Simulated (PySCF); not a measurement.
# C3H4O3 (ethylene carbonate): levels of theory compared

We compute a comparison of 6 runs (HF/STO-3G, B2PLYP/STO-3G, PBE/6-31G, B3LYP/6-31G*, PBE0/def2-SVP, B2PLYP/6-311+G**) of C3H4O3 (ethylene carbonate). Input form: a Python script.

The calculation is run with PySCF 2.14.0.

**1. The system as given**

C3H4O3: 10 atoms, total charge 0, spin state singlet. As SMILES, `O=C1OCCO1`. The shape is that of a PBE0-D4/def2-TZVP optimisation.

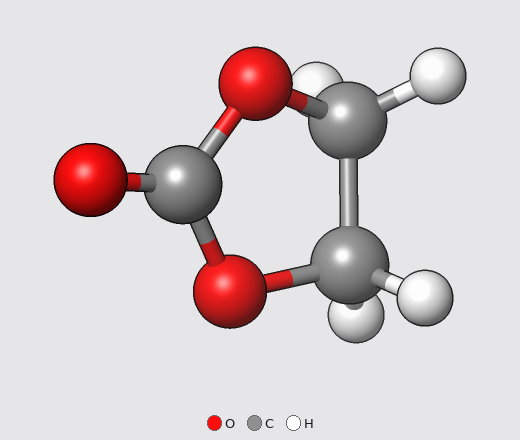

Viewed from a chosen angle; oxygen red, carbon grey, hydrogen white.

**2. Energy and forces at HF/STO-3G (run 1)**

File job.py:

```python
# O=C1OCCO1
from pyscf import gto, scf

mol = gto.Mole()
mol.atom = '''
O     -2.742012    -0.904820     4.160402
C     -1.530357    -0.504973     2.321982
O     -1.590771    -1.919773     0.200613
C      0.333102    -1.097251    -1.482830
C      0.969108     1.526955    -0.492954
O      0.108111     1.430579     2.048954
H      1.931867    -2.400047    -1.361321
H     -0.410713    -1.096892    -3.401828
H      2.984067     1.946097    -0.502667
H     -0.052421     3.020198    -1.490333
'''
mol.unit = 'bohr'
mol.basis = 'sto-3g'
mol.spin = 0
mol.verbose = 3
mol.max_memory = 1860
mol.build()

calc0 = scf.RHF(mol)
calc0.conv_tol = 1e-10
calc0.kernel()
if not calc0.converged:
    calc0 = calc0.newton().run(calc0.mo_coeff, calc0.mo_occ)

energy = calc0.e_tot
print('E(%s) = %.9f' % ('HF', energy))
grad = calc0.nuc_grad_method().kernel()
calc0.analyze()
```

Command:

```sh
$ OMP_NUM_THREADS=1 python job.py
```

What it wrote:

```text
converged SCF energy = -336.088701834869
[... 13 lines left out ...]
MO #4   energy= -11.2368008290388  occ= 2
[... 5 lines left out ...]
MO #10  energy= -1.00636071339248  occ= 2
[... 5 lines left out ...]
MO #16  energy= -0.572467457374743 occ= 2
[... 5 lines left out ...]
MO #22  energy= -0.360310738015961 occ= 2
[... 5 lines left out ...]
MO #28  energy= 0.612520788788117  occ= 0
[... 5 lines left out ...]
MO #34  energy= 1.02647559310718   occ= 0
[... 11 lines left out ...]
Dipole moment(X, Y, Z, Debye):  2.16437,  0.71420, -3.28389
```

Run time: 4.8 s. Hardware: 1 thread of Intel Xeon at 2.50GHz (Skylake/Cascade Lake), shared host; peak memory 0.12 GiB.

**3. The energy at B2PLYP/STO-3G (run 2)**

File calc.py:

```python
from pyscf import gto, dft, mp

molecule = gto.Mole()
molecule.atom = '''
O     -2.742012    -0.904820     4.160402
C     -1.530357    -0.504973     2.321982
O     -1.590771    -1.919773     0.200613
C      0.333102    -1.097251    -1.482830
C      0.969108     1.526955    -0.492954
O      0.108111     1.430579     2.048954
H      1.931867    -2.400047    -1.361321
H     -0.410713    -1.096892    -3.401828
H      2.984067     1.946097    -0.502667
H     -0.052421     3.020198    -1.490333
'''
molecule.unit = 'bohr'
molecule.charge = 0
molecule.basis = 'sto-3g'
molecule.max_memory = 1860
molecule.verbose = 4
molecule.build()

myscf = dft.RKS(molecule)
myscf.xc = '0.53*HF + 0.47*B88, 0.73*LYP'
myscf.conv_tol = 1e-10
myscf.grids.level = 5
myscf.kernel()
if not myscf.converged:
    myscf = myscf.newton().run(myscf.mo_coeff, myscf.mo_occ)

pt = mp.MP2(myscf, frozen=6).run()
e_final = myscf.e_tot + 0.27 * pt.e_corr
print('PT2 part  %.8f' % (0.27 * pt.e_corr))
print('E = %.10f Eh' % e_final)
dip = myscf.dip_moment()
pop, q = myscf.mulliken_pop()
```

Command:

```sh
$ OMP_NUM_THREADS=1 python calc.py
```

What it wrote:

```text
PySCF version 2.14.0

[... 80 lines left out ...]
converged SCF energy = -337.256277792964
[... 10 lines left out ...]
Dipole moment(X, Y, Z, Debye):  2.11006,  0.69628, -3.20150
[... 45 lines left out ...]
charge of    9H =      0.09049
```

Wall time 19 s (1 thread of Intel Xeon at 2.50GHz (Skylake/Cascade Lake), shared host); peak memory 0.27 GiB.

Runs 3 to 4 aren't shown in full; the table further down has their settings and results.

**4. Energy and gradient at PBE0/def2-SVP (run 5)**

File calc.py:

```python
# O=C1OCCO1
from pyscf import gto, dft

mol = gto.Mole()
mol.atom = '''
O     -2.742012    -0.904820     4.160402
C     -1.530357    -0.504973     2.321982
O     -1.590771    -1.919773     0.200613
C      0.333102    -1.097251    -1.482830
C      0.969108     1.526955    -0.492954
O      0.108111     1.430579     2.048954
H      1.931867    -2.400047    -1.361321
H     -0.410713    -1.096892    -3.401828
H      2.984067     1.946097    -0.502667
H     -0.052421     3.020198    -1.490333
'''
mol.spin = 0
mol.unit = 'bohr'
mol.max_memory = 1860
mol.basis = 'def2-svp'
mol.verbose = 4
mol.build()

mf = dft.RKS(mol)
mf.xc = 'pbe0'
mf.conv_tol = 1e-10
mf.grids.level = 5
mf.kernel()
if not mf.converged:
    mf = mf.newton().run(mf.mo_coeff, mf.mo_occ)

energy = mf.e_tot
print('Final energy', energy)
grad = mf.nuc_grad_method().kernel()
dip = mf.dip_moment()
pop, q = mf.mulliken_pop()
```

Command:

```sh
$ OMP_NUM_THREADS=1 python calc.py
```

What it wrote:

```text
PySCF version 2.14.0

[... 79 lines left out ...]
converged SCF energy = -341.778428003651
Final energy -341.7784280036507
[... 12 lines left out ...]
Dipole moment(X, Y, Z, Debye):  2.90267,  0.95783, -4.40411
[... 115 lines left out ...]
charge of    9H =      0.06499
```

It took 67 s on 1 thread of Intel Xeon at 2.50GHz (Skylake/Cascade Lake), shared host; peak memory 1 GiB.

**5. A single-point energy at B2PLYP/6-311+G(d,p) (run 6)**

File calc.py:

```python
from pyscf import gto, dft, mp

molecule = gto.Mole()
molecule.atom = [
    ('O', (-1.451010, -0.478810, 2.201590)),
    ('C', (-0.809830, -0.267220, 1.228740)),
    ('O', (-0.841800, -1.015900, 0.106160)),
    ('C', (0.176270, -0.580640, -0.784680)),
    ('C', (0.512830, 0.808030, -0.260860)),
    ('O', (0.057210, 0.757030, 1.084260)),
    ('H', (1.022300, -1.270050, -0.720380)),
    ('H', (-0.217340, -0.580450, -1.800170)),
    ('H', (1.579100, 1.029830, -0.266000)),
    ('H', (-0.027740, 1.598220, -0.788650)),
]
molecule.max_memory = 1860
molecule.verbose = 4
molecule.basis = '6-311+g**'
molecule.build()

mf = dft.RKS(molecule)
mf.xc = '0.53*HF + 0.47*B88, 0.73*LYP'
mf.conv_tol = 1e-10
mf.grids.level = 5
mf.kernel()
if not mf.converged:
    mf = mf.newton().run(mf.mo_coeff, mf.mo_occ)

pt = mp.MP2(mf, frozen=6).run()
e_tot = mf.e_tot + 0.27 * pt.e_corr
print('PT2 part  %.8f' % (0.27 * pt.e_corr))
print('E = %.10f Eh' % e_tot)
mf.analyze()
```

Command:

```sh
$ OMP_NUM_THREADS=1 python calc.py
```

What it wrote:

```text
PySCF version 2.14.0

[... 117 lines left out ...]
MO #16  energy= -0.53669613159846  occ= 2
[... 27 lines left out ...]
MO #44  energy= 0.267504196131054  occ= 0
[... 27 lines left out ...]
MO #72  energy= 0.926565178232181  occ= 0
[... 27 lines left out ...]
MO #100 energy= 1.84453402959658   occ= 0
[... 27 lines left out ...]
MO #128 energy= 3.2942769835326    occ= 0
[... 27 lines left out ...]
MO #156 energy= 50.7223460456846   occ= 0
[... 169 lines left out ...]
Dipole moment(X, Y, Z, Debye):  3.15704,  1.04177, -4.79006
```

Wall time 91 s (1 thread of Intel Xeon at 2.50GHz (Skylake/Cascade Lake), shared host); peak memory 1.1 GiB.

**6. All runs side by side**

```csv
run,level,task,frozen core orbitals,energy (Eh),dipole moment (D),HOMO energy (eV),LUMO energy (eV),wall time
1,HF/STO-3G,gradient,–,-336.088702,4.00,-9.36,9.00,4.8 s
2,B2PLYP/STO-3G,energy,6,-337.359502,3.90,-6.72,5.93,19 s
3,PBE/6-31G,gradient,–,-341.894531,5.56,-6.74,-0.20,48 s
4,B3LYP/6-31G* (Cartesian functions),gradient,–,-342.397620,5.23,-7.99,1.12,76 s
5,PBE0/def2-SVP,gradient,–,-341.778428,5.36,-8.48,1.20,67 s
6,B2PLYP/6-311+G**,energy,6,-342.205847,5.83,-10.32,0.52,91 s
```

**7. Summary of results**

| quantity | value |
| --- | --- |
| run 6: total energy | -342.20585 Eh |
| run 6: dipole moment (SCF part) | 5.83 D |
| run 6: HOMO energy (SCF part's orbitals) | -10.32 eV |
| run 6: LUMO energy (SCF part's orbitals) | 0.52 eV |
| run 6: HOMO–LUMO gap (SCF part's orbitals) | 10.85 eV |

What this shows: The dipole moment (its size) runs from 3.90 D (B2PLYP/STO-3G) to 5.83 D (B2PLYP/6-311+G**). A double hybrid's value is that of its SCF part. The HOMO–LUMO gap runs from 6.54 eV (PBE/6-31G) to 18.36 eV (HF/STO-3G). The two ends differ in method and basis. Totals of different functionals can't be ranked against each other. In runs 1, 2 the basis is minimal, so the values are rough. All runs together took 5.1 min, the longest 91 s.
